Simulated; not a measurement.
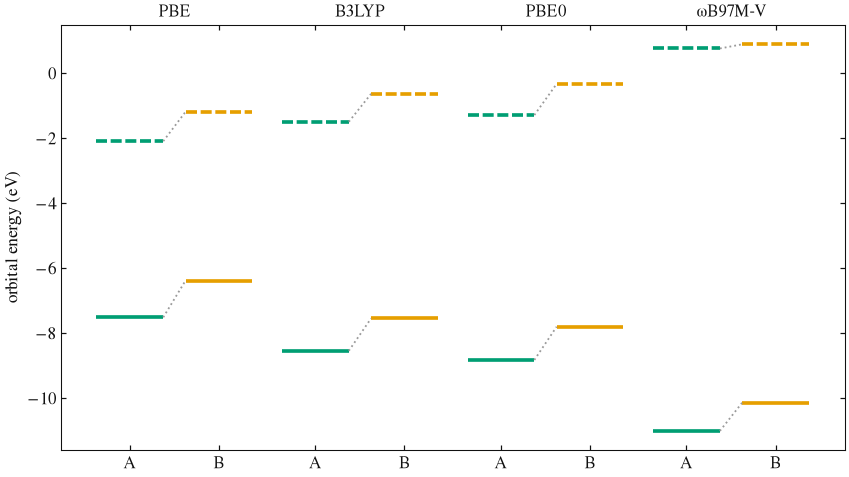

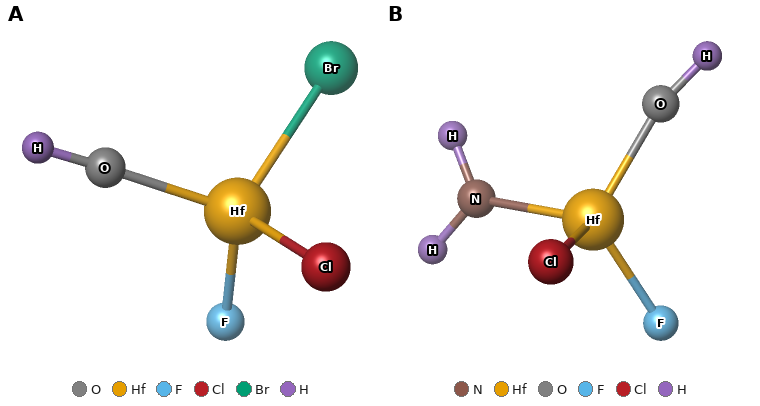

One change: A, HfHOBrClF (SMILES [OH][Hf@]([F])([Cl])[Br]), becomes B, HfNH₃OClF (SMILES [NH2][Hf@]([OH])([F])[Cl]). Br on Hf is replaced by NH₂. HOMO (solid) and LUMO (dashed) computed in def2-TZVPP at PBE0-D4/def2-TZVP geometries, both minima by their frequencies, gas phase. Empty levels above zero depend strongly on the basis.

### What does the change do to HOMO and LUMO?

PBE: the HOMO rises by 1.13 eV, the LUMO rises by 0.90 eV, and the separation goes from 5.42 to 5.19 eV. B3LYP: the HOMO rises by 1.00 eV, the LUMO rises by 0.86 eV, and the separation goes from 7.05 to 6.91 eV. PBE0: the HOMO rises by 1.02 eV, the LUMO rises by 0.96 eV, and the separation goes from 7.54 to 7.47 eV. ωB97M-V: the HOMO rises by 0.87 eV, the LUMO rises by 0.13 eV, and the separation goes from 11.77 to 11.03 eV.

### Do the functionals agree on the effect?

They agree on the direction for both levels; the HOMO shift lies between 0.87 and 1.13 eV and the LUMO shift between 0.13 and 0.96 eV, while the separations themselves differ by up to 6.3 eV between functionals.

Caveats: core potentials past krypton; spin-orbit coupling is left out, and with Hf it can shift these values.
